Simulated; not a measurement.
# YLu2As3: geometry relaxation (part 1 of 2)

- system: YLu2As3 (6 atoms in the cell)
- method: DFT, r2SCAN+rVV10, plane waves, PAW, no spin polarisation

The structure was built on a prototype by a generator; it need not be a known phase. The geometry comes from this level: PBEsol. Figures and captions count atoms from 1; the log counts them from 0 in places.

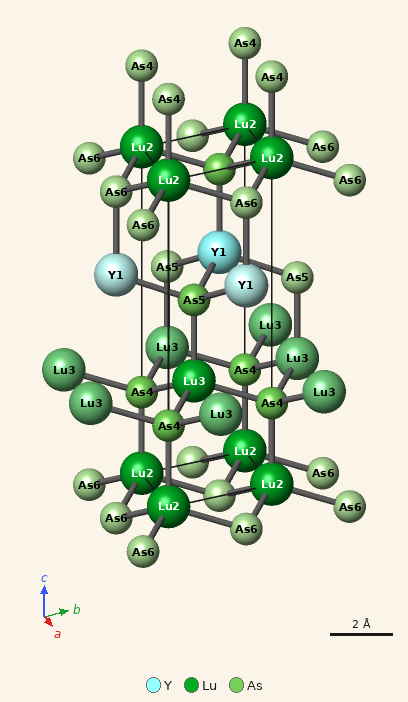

Figure 1. The structure as given in the input (ball-and-stick view of the cell of the calculation, seen slightly off an axis; neighbours outside the cell are drawn fainter; atoms are numbered from 1 in the order of the input). An atom can appear more than once, as a periodic image.

### The input
```yaml
crystal:
  lattice:
    - [4.4571751507, 0.0, 0.0]
    - [-2.2285875753, 3.8600269096, 0.0]
    - [0.0, 0.0, 10.9296149932]
  atoms:
    - { symbol: "Y", position: [0.3333333333, 0.6666666667, 0.6675261534] }
    - { symbol: Lu, position: [0.0, 0.0, 1.0022849282] }
    - { symbol: Lu, position: [0.6666666667, 0.3333333333, 0.330438621] }
    - { symbol: As, position: [0.0, 0.0, 0.2502816396] }
    - { symbol: As, position: [0.6666666667, 0.3333333333, 0.5779991363] }
    - { symbol: As, position: [0.3333333333, 0.6666666667, 0.9214695215] }
kpoints:
  mp_grid: { grid: [6, 6, 2] }
hamiltonian:
  xc: r2scan
  dispersion: rvv10
scf:
  occupations: { method: fermi_dirac, width: 0.03 }
relax:
  f_tol: 0.01
  cell: {}
  max_steps: 120
output:
  write_density: true
  write_potential: true
  elf: true
  volumetric_format: npy
```

Run on 2 threads of Arm Neoverse V2, 24 GiB of memory available, shared host.

Command:
```bash
dft run input.yaml --threads 2 --pin off --max-ram 2211MiB --backend cpu --events-out ev --progress --plain --runs-dir out
```

### The program's output
```
Engine: dft, aarch64-unknown-linux-gnu
Pseudopotentials: kind: paw
Pseudopotential: Y, paw, valence charge 11, recommended cutoff 500 eV (meta_gga), Y.paw
Pseudopotential: Lu, paw, valence charge 25, recommended cutoff 500 eV (meta_gga), Lu.paw
Pseudopotential: As, paw, valence charge 15, recommended cutoff 500 eV (meta_gga), As.paw
Functional definition: r2SCAN+rVV10
  parameter k0 = 0.174
  parameter k1 = 0.065
  parameter a1 = 4.9479
  exchange = r2scan_x(k0 = k0, k1 = k1, a1 = a1)
  correlation = r2scan_c + rvv10(11.95, 0.0093)
Crystal: 6 atoms, lattice volume = 188.042 Å³
Basis set: ecut = 500 eV, 4857 PW (Γ), exchange–correlation on 160×160×360 points (64 copies of the dense FFT grid, shifted against one another)
Bands: 64, of which v1, the nominal top of the filled ones, is band 53 counted from 1 (52 counted from 0)
Symmetry: 6 space group operations
Space group: P3m1 (ITA 156), of the structure as read, at distance tolerance 5.7e-5 Å
k-points: 14 of 72 (time reversal used)
Non-local potential: Y, projectors of the file, l = 0: 3, l = 1: 2, l = 2: 2, l = 3: 1
Non-local potential: Lu, projectors of the file, l = 0: 3, l = 1: 2, l = 2: 2, l = 3: 3
Non-local potential: As, projectors of the file, l = 0: 2, l = 1: 2, l = 2: 3, l = 3: 1
PAW form: soft (Blöchl's): semilocal exchange-correlation on the pseudo side does not see the compensation charge
rVV10 density: all electrons in the spheres
PAW frozen core: Y, regenerated for the run's functional (the file was generated under x = pbe(κ = 0.804, μ = 0.2195149727645171), c = pbe(β = 0.06672455060314922))
PAW frozen core: Lu, regenerated for the run's functional (the file was generated under x = pbe(κ = 0.804, μ = 0.2195149727645171), c = pbe(β = 0.06672455060314922))
PAW frozen core: As, regenerated for the run's functional (the file was generated under x = pbe(κ = 0.804, μ = 0.2195149727645171), c = pbe(β = 0.06672455060314922))
PAW one-centre angular grid: Y, 590 points (default); XC on 160 Gauss nodes
PAW one-centre angular grid: Lu, 974 points (default); XC on 160 Gauss nodes
PAW one-centre angular grid: As, 590 points (default); XC on 160 Gauss nodes
Initial density: superposition of atomic densities (neutral atoms: chi_scale 0, normalization atom), corrected by the library's trained network
Initial wavefunctions: pseudopotential atomic-orbital guess
Functional: x = r2scan, c = r2scan + rvv10(b = 11.95, C = 0.0093); τ floored in thin density (d = 2e-4 eV/Å³)
SCF iter   1: F=—  HF=-47937.057101 eV  |F-HF|=—  |Δ(HF+E_count)|=         —  Δρ=6.61e-3  dr2=1.44e-1  dr2_τ=4.72e-2  ethr=1.77e-3  ⟨swp⟩=5.6  Hψ=3547  notcnv=0  defer=2
preconditioner: auto → Resta (q_TF=auto, 2.480 Å⁻¹)  ε∞=7.0  [insulator: Δε(μ)=1.955 eV  Ē_g=7.994 eV  σ=0.030 eV  W_gap=1.00  n_scr=50 (ndim 8)  ℏωp=19.5 eV  f_vac=0.117  D(μ)=0.00/eV (n_scr^D=0)  ε∞_Penn≈7.0]
SCF iter   2: F=—  HF=-47937.061490 eV  |F-HF|=—  |Δ(HF+E_count)|=   4.39e-3  Δρ=4.70e-3  dr2=4.73e-2  dr2_τ=6.44e-3  ethr=1.36e-4  ⟨swp⟩=4.0  Hψ=2457  notcnv=0  defer=29
SCF iter   3: F=—  HF=-47937.037426 eV  |F-HF|=—  |Δ(HF+E_count)|=   2.41e-2  Δρ=2.48e-3  dr2=1.95e-2  dr2_τ=5.99e-4  ethr=4.46e-5  ⟨swp⟩=3.1  Hψ=1944  notcnv=0  defer=29
SCF iter   4: F=—  HF=-47937.034727 eV  |F-HF|=—  |Δ(HF+E_count)|=   2.70e-3  Δρ=8.26e-4  dr2=2.50e-3  dr2_τ=7.72e-5  ethr=1.84e-5  ⟨swp⟩=2.6  Hψ=1600  notcnv=0  defer=29
SCF iter   5: F=—  HF=-47937.034566 eV  |F-HF|=—  |Δ(HF+E_count)|=   1.61e-4  Δρ=3.28e-4  dr2=3.78e-4  dr2_τ=8.05e-6  ethr=2.36e-6  ⟨swp⟩=2.1  Hψ=1357  notcnv=0  defer=29
SCF iter   6: F=—  HF=-47937.034607 eV  |F-HF|=—  |Δ(HF+E_count)|=   4.13e-5  Δρ=9.99e-5  dr2=4.40e-5  dr2_τ=9.63e-7  ethr=3.57e-7  ⟨swp⟩=2.0  Hψ=1509  notcnv=0  defer=29
SCF iter   7: F=—  HF=-47937.034530 eV  |F-HF|=—  |Δ(HF+E_count)|=   7.66e-5  Δρ=7.86e-5  dr2=1.02e-5  dr2_τ=1.25e-6  ethr=4.16e-8  ⟨swp⟩=3.0  Hψ=1730  notcnv=0  defer=29
SCF iter   8: F=—  HF=-47937.034516 eV  |F-HF|=—  |Δ(HF+E_count)|=   1.38e-5  Δρ=3.30e-5  dr2=2.15e-6  dr2_τ=1.42e-7  ethr=9.62e-9  ⟨swp⟩=3.0  Hψ=1805  notcnv=0  defer=29
SCF iter   9: F=—  HF=-47937.034517 eV  |F-HF|=—  |Δ(HF+E_count)|=   7.98e-7  Δρ=9.48e-6  dr2=2.26e-7  dr2_τ=1.54e-8  ethr=2.03e-9  ⟨swp⟩=2.0  Hψ=1609  notcnv=0  defer=29
SCF iter  10: F=-47937.034517 eV  HF=-47937.034517 eV  |F-HF|=6.36e-9  |Δ(HF+E_count)|=   6.87e-8  Δρ=2.19e-6  dr2=1.19e-8  dr2_τ=1.16e-9  ethr=9.43e-11  ⟨swp⟩=9.9  Hψ=7066  notcnv=0
SCF 1 converged in 10 iterations: F = -47937.034517 eV  dr2 = 1.19e-8
  greatest PAW one-centre occupation: 0.999 electrons in one spin orbital (limit 2), on the As atom at site 4 (counted from 0), in its partial waves of l = 2
relax step   1: F+E_penalty+E_count = -47937.03451735 eV  Δ(F+E_penalty+E_count) = +0.000e0 eV  max|allowed force component| = 3.564e-2 eV/Å  Δτ_max = 0.0000 Å  P = +0.771 GPa  Ω = 188.042 Å³  (10 SCF iters, dr2 threshold 1.00e-7 eV, accepted)
Crystal: 6 atoms, lattice volume = 193.748 Å³
Basis set: ecut = 500 eV, 4907 PW (Γ), exchange–correlation on 160×160×360 points (64 copies of the dense FFT grid, shifted against one another)
rVV10 density: all electrons in the spheres
Initial density: handed on by an earlier stage of this run
Initial wavefunctions: those handed on with the density
iter 1 solved again at ethr=8.72e-6 eV; its pass at ethr=3.10e-3 eV (dr2=9.25e-3 eV) is discarded
SCF iter   1: F=—  HF=-47936.978173 eV  |F-HF|=—  |Δ(HF+E_count)|=         —  Δρ=1.71e-3  dr2=9.09e-3  dr2_τ=4.86e-2  ethr=8.72e-6  ⟨swp⟩=3.7  Hψ=4835  notcnv=0
preconditioner: auto → Resta (q_TF=auto, 2.467 Å⁻¹)  ε∞=7.4  [insulator: Δε(μ)=1.910 eV  Ē_g=7.623 eV  σ=0.030 eV  W_gap=1.00  n_scr=50 (ndim 8)  ℏωp=19.2 eV  f_vac=0.139  D(μ)=0.00/eV (n_scr^D=0)  ε∞_Penn≈7.4]
SCF iter   2: F=—  HF=-47937.030119 eV  |F-HF|=—  |Δ(HF+E_count)|=   5.19e-2  Δρ=9.99e-4  dr2=2.83e-3  dr2_τ=5.36e-5  ethr=8.58e-6  ⟨swp⟩=4.1  Hψ=1940  notcnv=0
SCF iter   3: F=—  HF=-47937.029805 eV  |F-HF|=—  |Δ(HF+E_count)|=   3.14e-4  Δρ=4.41e-4  dr2=6.17e-4  dr2_τ=1.60e-5  ethr=2.67e-6  ⟨swp⟩=3.4  Hψ=1452  notcnv=0  defer=2
SCF iter   4: F=—  HF=-47937.029503 eV  |F-HF|=—  |Δ(HF+E_count)|=   3.02e-4  Δρ=2.82e-4  dr2=1.80e-4  dr2_τ=3.05e-5  ethr=5.82e-7  ⟨swp⟩=3.0  Hψ=1820  notcnv=0  defer=2
SCF iter   5: F=—  HF=-47937.029385 eV  |F-HF|=—  |Δ(HF+E_count)|=   1.17e-4  Δρ=1.13e-4  dr2=4.15e-5  dr2_τ=2.55e-6  ethr=1.70e-7  ⟨swp⟩=2.0  Hψ=1298  notcnv=0  defer=2
SCF iter   6: F=—  HF=-47937.029389 eV  |F-HF|=—  |Δ(HF+E_count)|=   4.03e-6  Δρ=3.50e-5  dr2=3.51e-6  dr2_τ=1.15e-7  ethr=3.91e-8  ⟨swp⟩=2.0  Hψ=1494  notcnv=0  defer=2
SCF iter   7: F=-47937.029389 eV  HF=-47937.029389 eV  |F-HF|=1.57e-7  |Δ(HF+E_count)|=   5.71e-7  Δρ=1.54e-5  dr2=5.56e-7  dr2_τ=2.83e-8  ethr=5.66e-10  ⟨swp⟩=8.9  Hψ=7946  notcnv=0
SCF 2 converged in 7 iterations: F = -47937.029389 eV  dr2 = 5.56e-7
relax step   2: F+E_penalty+E_count = -47937.02938855 eV  Δ(F+E_penalty+E_count) = +5.129e-3 eV  max|allowed force component| = 8.935e-2 eV/Å  Δτ_max = 0.0154 Å  P = -0.920 GPa  Ω = 193.748 Å³  energy of the carried Pulay correction = -8.237e-4 eV  (7 SCF iters, dr2 threshold 6.00e-7 eV, rejected (line search))
Crystal: 6 atoms, lattice volume = 190.610 Å³
Basis set: ecut = 500 eV, 4859 PW (Γ), exchange–correlation on 160×160×360 points (64 copies of the dense FFT grid, shifted against one another)
rVV10 density: all electrons in the spheres
iter 1 solved again at ethr=2.74e-6 eV; its pass at ethr=3.10e-3 eV (dr2=2.90e-3 eV) is discarded
SCF iter   1: F=—  HF=-47937.022168 eV  |F-HF|=—  |Δ(HF+E_count)|=         —  Δρ=1.05e-3  dr2=3.12e-3  dr2_τ=1.77e-2  ethr=2.74e-6  ⟨swp⟩=3.4  Hψ=4585  notcnv=0
preconditioner: auto → Resta (q_TF=auto, 2.474 Å⁻¹)  ε∞=7.4  [insulator: Δε(μ)=1.888 eV  Ē_g=7.672 eV  σ=0.030 eV  W_gap=1.00  n_scr=50 (ndim 8)  ℏωp=19.4 eV  f_vac=0.121  D(μ)=0.00/eV (n_scr^D=0)  ε∞_Penn≈7.4]
SCF iter   2: F=—  HF=-47937.040512 eV  |F-HF|=—  |Δ(HF+E_count)|=   1.83e-2  Δρ=6.23e-4  dr2=9.78e-4  dr2_τ=2.26e-5  ethr=2.74e-6  ⟨swp⟩=3.2  Hψ=1810  notcnv=0  defer=1
SCF iter   3: F=—  HF=-47937.040458 eV  |F-HF|=—  |Δ(HF+E_count)|=   5.38e-5  Δρ=2.83e-4  dr2=2.12e-4  dr2_τ=6.50e-6  ethr=9.23e-7  ⟨swp⟩=3.9  Hψ=1948  notcnv=0
SCF iter   4: F=—  HF=-47937.040329 eV  |F-HF|=—  |Δ(HF+E_count)|=   1.29e-4  Δρ=1.61e-4  dr2=6.12e-5  dr2_τ=8.51e-6  ethr=2.00e-7  ⟨swp⟩=3.0  Hψ=1834  notcnv=0
SCF iter   5: F=—  HF=-47937.040315 eV  |F-HF|=—  |Δ(HF+E_count)|=   1.40e-5  Δρ=5.98e-5  dr2=1.40e-5  dr2_τ=8.73e-7  ethr=5.77e-8  ⟨swp⟩=2.0  Hψ=1530  notcnv=0
SCF iter   6: F=—  HF=-47937.040325 eV  |F-HF|=—  |Δ(HF+E_count)|=   9.76e-6  Δρ=2.47e-5  dr2=1.45e-6  dr2_τ=2.64e-8  ethr=1.32e-8  ⟨swp⟩=2.0  Hψ=1611  notcnv=0
SCF iter   7: F=—  HF=-47937.040233 eV  |F-HF|=—  |Δ(HF+E_count)|=   9.21e-5  Δρ=8.99e-6  dr2=2.42e-7  dr2_τ=1.05e-8  ethr=1.37e-9  ⟨swp⟩=2.0  Hψ=1596  notcnv=0
SCF iter   8: F=—  HF=-47937.040233 eV  |F-HF|=—  |Δ(HF+E_count)|=   4.96e-8  Δρ=4.79e-6  dr2=6.24e-8  dr2_τ=2.64e-9  ethr=2.28e-10  ⟨swp⟩=2.0  Hψ=1638  notcnv=0
SCF iter   9: F=—  HF=-47937.040233 eV  |F-HF|=—  |Δ(HF+E_count)|=   4.49e-8  Δρ=4.01e-6  dr2=2.74e-8  dr2_τ=3.22e-9  ethr=5.89e-11  ⟨swp⟩=3.0  Hψ=1834  notcnv=0
SCF iter  10: F=—  HF=-47937.040233 eV  |F-HF|=—  |Δ(HF+E_count)|=   3.96e-8  Δρ=9.81e-7  dr2=2.66e-9  dr2_τ=1.39e-10  ethr=2.58e-11  ⟨swp⟩=3.0  Hψ=1834  notcnv=0
SCF iter  11: F=—  HF=-47937.040233 eV  |F-HF|=—  |Δ(HF+E_count)|=  5.24e-10  Δρ=3.98e-7  dr2=6.38e-10  dr2_τ=1.19e-11  ethr=2.51e-12  ⟨swp⟩=2.0  Hψ=1638  notcnv=0
SCF iter  12: F=—  HF=-47937.040233 eV  |F-HF|=—  |Δ(HF+E_count)|=  1.89e-10  Δρ=1.98e-7  dr2=1.21e-10  dr2_τ=2.73e-12  ethr=1.00e-12  ⟨swp⟩=2.0  Hψ=1637  notcnv=0
SCF iter  13: F=—  HF=-47937.040233 eV  |F-HF|=—  |Δ(HF+E_count)|=  2.91e-11  Δρ=1.25e-7  dr2=2.92e-11  dr2_τ=4.90e-12  ethr=1.00e-12  ⟨swp⟩=7.8  Hψ=5398  notcnv=0
SCF iter  14: F=-47937.040233 eV  HF=-47937.040233 eV  |F-HF|=2.91e-11  |Δ(HF+E_count)|=  2.91e-11  Δρ=3.75e-8  dr2=4.38e-12  dr2_τ=2.36e-13  ethr=1.00e-12  ⟨swp⟩=7.0  Hψ=4944  notcnv=0
SCF 3 converged in 14 iterations: F = -47937.040233 eV  dr2 = 4.38e-12
relax step   3: F+E_penalty+E_count = -47937.04023305 eV  Δ(F+E_penalty+E_count) = -5.716e-3 eV  max|allowed force component| = 2.173e-3 eV/Å  Δτ_max = 0.0039 Å  P = -0.021 GPa  Ω = 190.610 Å³  energy of the carried Pulay correction = -3.738e-4 eV  (14 SCF iters, accepted)
rVV10 density: all electrons in the spheres
Initial wavefunctions: pseudopotential atomic-orbital guess (no wavefunctions were taken with the density)
iter 1 solved again at ethr=2.21e-8 eV; its pass at ethr=3.10e-3 eV (dr2=2.34e-5 eV) is discarded
SCF iter   1: F=—  HF=-47937.040575 eV  |F-HF|=—  |Δ(HF+E_count)|=         —  Δρ=2.08e-5  dr2=7.83e-8  dr2_τ=6.17e-7  ethr=2.21e-8  ⟨swp⟩=4.0  Hψ=7028  notcnv=0
preconditioner: auto → Resta (q_TF=auto, 2.474 Å⁻¹)  ε∞=7.4  [insulator: Δε(μ)=1.893 eV  Ē_g=7.666 eV  σ=0.030 eV  W_gap=1.00  n_scr=50 (ndim 8)  ℏωp=19.4 eV  f_vac=0.126  D(μ)=0.00/eV (n_scr^D=0)  ε∞_Penn≈7.4]
SCF iter   2: F=—  HF=-47937.040614 eV  |F-HF|=—  |Δ(HF+E_count)|=   3.95e-5  Δρ=1.10e-5  dr2=2.38e-8  dr2_τ=3.88e-8  ethr=7.39e-11  ⟨swp⟩=2.1  Hψ=1640  notcnv=0
SCF iter   3: F=—  HF=-47937.040614 eV  |F-HF|=—  |Δ(HF+E_count)|=   6.60e-8  Δρ=4.79e-6  dr2=6.13e-9  dr2_τ=6.36e-9  ethr=2.25e-11  ⟨swp⟩=2.0  Hψ=1638  notcnv=0
SCF iter   4: F=—  HF=-47937.040614 eV  |F-HF|=—  |Δ(HF+E_count)|=   1.08e-8  Δρ=4.84e-7  dr2=1.31e-10  dr2_τ=4.60e-11  ethr=5.78e-12  ⟨swp⟩=2.0  Hψ=1610  notcnv=0
SCF iter   5: F=-47937.040614 eV  HF=-47937.040614 eV  |F-HF|=5.82e-11  |Δ(HF+E_count)|=  8.73e-11  Δρ=1.62e-7  dr2=3.23e-11  dr2_τ=5.78e-12  ethr=1.00e-12  ⟨swp⟩=7.3  Hψ=5456  notcnv=0
SCF 4 converged in 5 iterations: F = -47937.040614 eV  dr2 = 3.23e-11
relax step   4: F+E_penalty+E_count = -47937.04061418 eV  Δ(F+E_penalty+E_count) = -3.811e-4 eV  max|allowed force component| = 2.171e-3 eV/Å  Δτ_max = 0.0000 Å  P = -0.020 GPa  Ω = 190.610 Å³  stress off target by 2.08e-2 GPa  SCF on the basis re-selected at this cell (its energy is not comparable with the rows above)  (5 SCF iters)
```

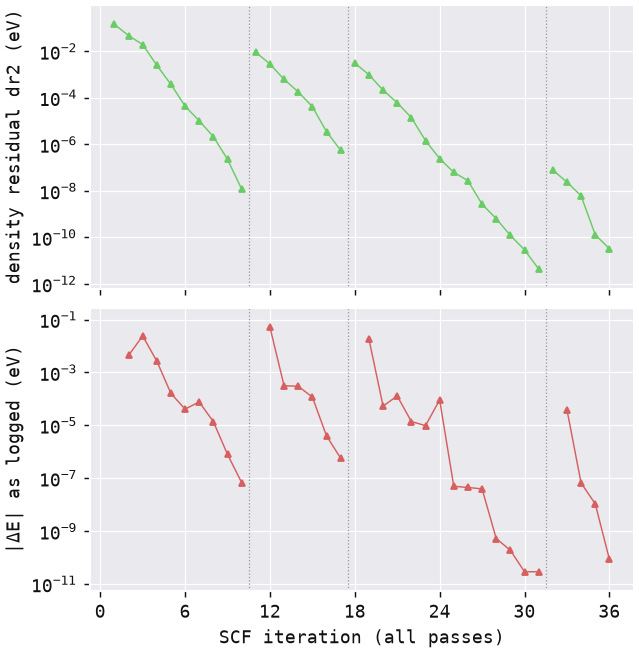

Figure 2. Convergence of the self-consistent field: density residual dr2 and size of the energy change against the SCF iteration. The dotted lines part the SCF passes of the relaxation: geometry steps, rejected trials and re-solves on a re-selected basis. The passes take 10, 7, 14 and 5 iterations.

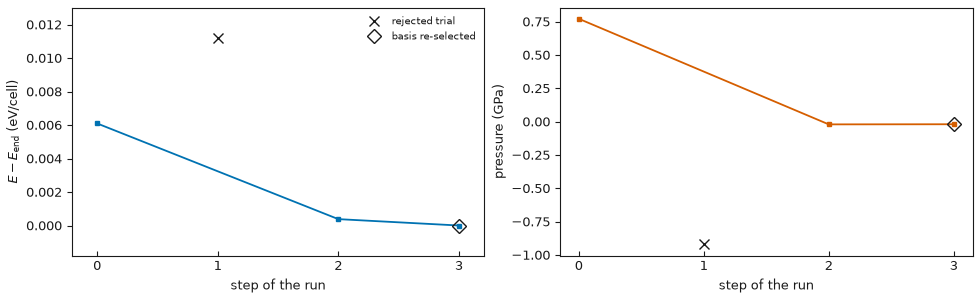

Figure 3. Progress of the relaxation, step by step (the first geometry is step 0 here and step 1 in the log). Over 2 geometry steps the energy falls by 5.7 meV per cell of the calculation. The largest force component goes from 0.036 to 0.0022 eV/Å. Pressure: 0.77 GPa at the start and −0.02 GPa at the end. The line search rejected the trial step at point 1 (counted from 0) and went back. No atom moves by more than 0.005 Å relative to the cell. A last SCF at the same geometry on a re-selected plane-wave basis shifts the energy by −0.4 meV per cell of the calculation.

```
basis re-selected at this cell: Δ(F+E_penalty+E_count) = -3.811e-4 eV, ΔP = +0.001 GPa vs the last step (what re-selecting the basis moved, of the pressure what is left beyond the Pulay correction that the steps carried, after the strain that the cell walked since its last selection, with what the two solves' SCF thresholds leave and, on support functions, any second-order correction that the steps lacked; it is no measure of the basis error at this ecutwfc). This SCF's stress stands 2.08e-2 GPa from its target on what of the cell is left free (relax.cell.stress_tol is 5.00e-2 GPa) and its largest allowed force component is 2.17e-3 eV/Å (relax.f_tol is 1.00e-2 eV/Å): within both
SCF converged after 5 iterations
Free energy (F): -47937.040614 eV
Harris-Foulkes:  -47937.040614 eV  (|F-HF|=5.82e-11)
Internal energy: -47937.040614 eV  (E = F + TS)
E sigma→0 (E₀):  -47937.040614 eV
Fermi energy:    7.942941 eV
```

The r2SCAN+rVV10 relaxation behind this (6 atoms in its input) took 2.3 min (wall time) on 2 threads of Arm Neoverse V2. The machine was shared with other jobs. The program was a development build.
